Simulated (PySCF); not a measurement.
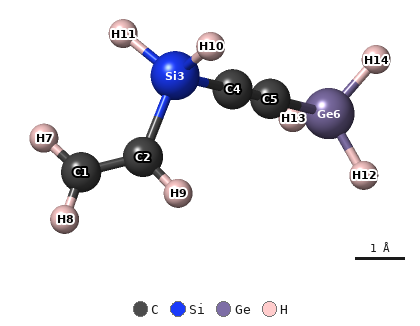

*The structure (ball-and-stick view, seen at a tilt; atoms are numbered from 1 in the order of the input). Sticks mark near contacts.*

Bond lengths as drawn: C–C 1.21 to 1.32 Å, C–Ge 1.89 Å, C–H 1.08 Å, C–Si 1.86 to 1.88 Å, Ge–H 1.49 Å and H–Si 1.47 Å.

Run report: C4H8GeSi, excited-state calculation

- system: C4H8GeSi, SMILES C=C[SiH2]C#[C][GeH3]
- method: TDDFT HCTH407/6-311G**, vertical, gas phase, core orbitals frozen in the response (PySCF 2.14.0)

The geometry comes from this level: GFN2-xTB. It belongs to a series of runs on one base structure; here: HCTH407/6-311G**; 6 states; grid level 1; aux def2-qzvpp-jkfit.

Input file:
```
{"job": {"kind": "uv", "xc": "HCTH407", "basis": "6-311G**", "nstates": 6, "ntriplets": 0, "tda": false, "scf": {"aux": "def2-qzvpp-jkfit"}, "grid": 1}, "charge": 0, "multiplicity": 1}
C     -3.221413    -0.309994    -0.174296
C     -2.222958     0.507396     0.118336
Si    -0.896897     1.067997    -1.097087
C      0.746156     0.655604    -0.340231
C      1.813698     0.387060     0.165871
Ge     3.480294    -0.035163     0.954533
H     -3.343972    -0.727256    -1.161397
H     -3.965019    -0.605554     0.551136
H     -2.154491     0.891425     1.129980
H     -0.963354     2.524987    -1.277641
H     -1.021428     0.359945    -2.375431
H      3.392236     0.162026     2.431125
H      3.821436    -1.457755     0.659546
H      4.535035     0.858835     0.393390
```

The first line tells a small driver script what to run in PySCF; the rest is the geometry in Å.

Hardware: 1 CPU thread, shared host.

Command:
```bash
OMP_NUM_THREADS=1 python <driver script> task.json out
```

What the program printed:
```
final grid: 54328 points
cycle   1  E = -2524.6679683413  dE = -1.572e+00  |g| = 1.696e+00  |ddm| = 3.140e+00
cycle   2  E = -2524.4945749916  dE =  1.734e-01  |g| = 1.363e+00  |ddm| = 1.812e+00
cycle   3  E = -2524.7111914235  dE = -2.166e-01  |g| = 6.625e-01  |ddm| = 1.637e+00
cycle   4  E = -2524.7521710565  dE = -4.098e-02  |g| = 4.099e-01  |ddm| = 6.224e-01
cycle   5  E = -2524.7956172085  dE = -4.345e-02  |g| = 5.743e-02  |ddm| = 2.856e-01
cycle   6  E = -2524.7961842494  dE = -5.670e-04  |g| = 3.568e-02  |ddm| = 6.500e-02
cycle   7  E = -2524.7965266002  dE = -3.424e-04  |g| = 9.951e-03  |ddm| = 3.003e-02
cycle   8  E = -2524.7965528951  dE = -2.629e-05  |g| = 2.903e-03  |ddm| = 9.523e-03
cycle   9  E = -2524.7965552883  dE = -2.393e-06  |g| = 3.629e-04  |ddm| = 2.986e-03
cycle  10  E = -2524.7965553266  dE = -3.836e-08  |g| = 8.562e-05  |ddm| = 5.188e-04
cycle  11  E = -2524.7965553288  dE = -2.151e-09  |g| = 2.648e-05  |ddm| = 1.173e-04
cycle  12  E = -2524.7965553289  dE = -1.269e-10  |g| = 1.393e-05  |ddm| = 3.102e-05
converged SCF energy = -2524.7965553289

Static polarisability (au): isotropic 99.136, principal 73.650 81.867 141.890

Singlet excitations
state   eV       nm        f      main configurations
  1   5.3742    230.7   0.00195   H-1->L 0.91
  2   5.4283    228.4   0.03425   H->L 0.79
  3   5.7556    215.4   0.00330   H->L+1 0.68, H-1->L+1 0.21
  4   5.8870    210.6   0.01771   H-1->L+2 0.35, H-2->L 0.13, H-2->L+1 0.13
  5   5.9008    210.1   0.00755   H->L+2 0.54, H-1->L+1 0.36
  6   6.0065    206.4   0.00252   H-2->L+1 0.49, H-1->L+2 0.33
```

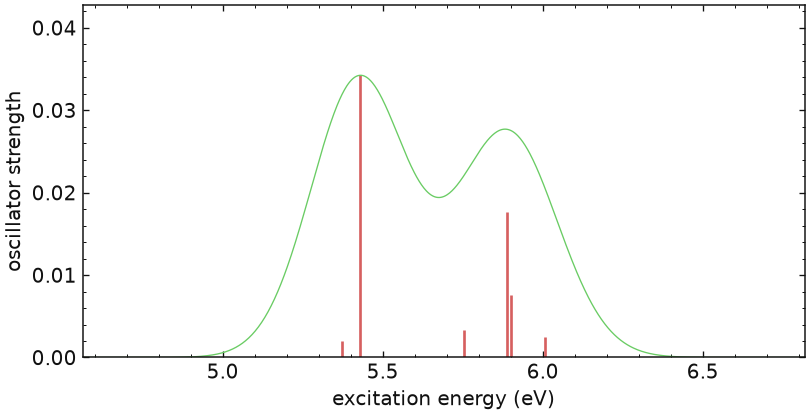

*Computed excitations as sticks (degenerate states added up, dark ones marked on the axis), with a Gaussian envelope of 0.35 eV full width at half maximum, scaled to the tallest.*

Of the 6 states the lowest lies at 5.37 eV (f = 0.002); the strongest line is at 5.43 eV, or 228 nm (f = 0.034).

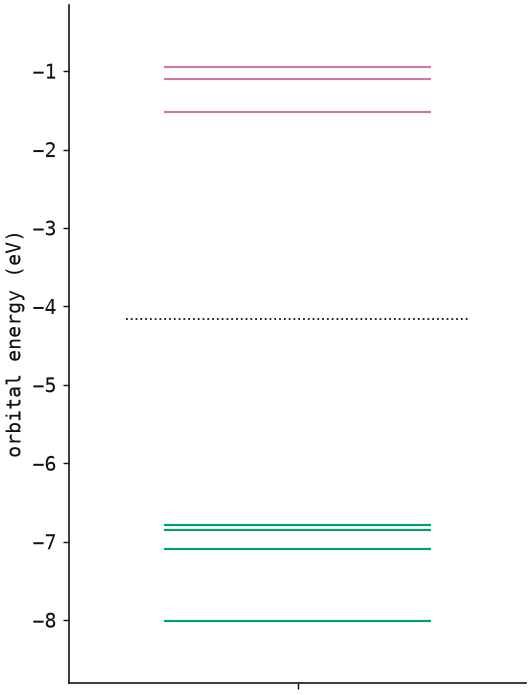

*Orbital energies near the frontier; the dotted line parts filled from empty levels, and levels within 0.02 eV of each other stand side by side.*

Highest filled −6.79 eV, lowest empty −1.52 eV, 5.27 eV apart.

Key numbers:

```json
{"quantity": "outcome", "value": "converged"}
{"quantity": "total energy", "value": "−2524.796555 hartree"}
{"quantity": "HOMO", "value": "−6.79 eV"}
{"quantity": "LUMO", "value": "−1.52 eV"}
{"quantity": "dipole moment", "value": "0.60 D"}
{"quantity": "mean polarisability", "value": "99.14 a.u."}
{"quantity": "lowest excitation", "value": "5.37 eV"}
{"quantity": "wall time", "value": "65 s"}
{"quantity": "peak memory", "value": "0.62 GiB"}
```

Settings noted for this run: HCTH407/6-311G**; 6 states; grid level 1; aux def2-qzvpp-jkfit. Spin–orbit coupling is left out, which matters for the heavy atoms.

Hardware: one thread of Intel Xeon at 2.5 GHz. The machine was shared with other jobs.
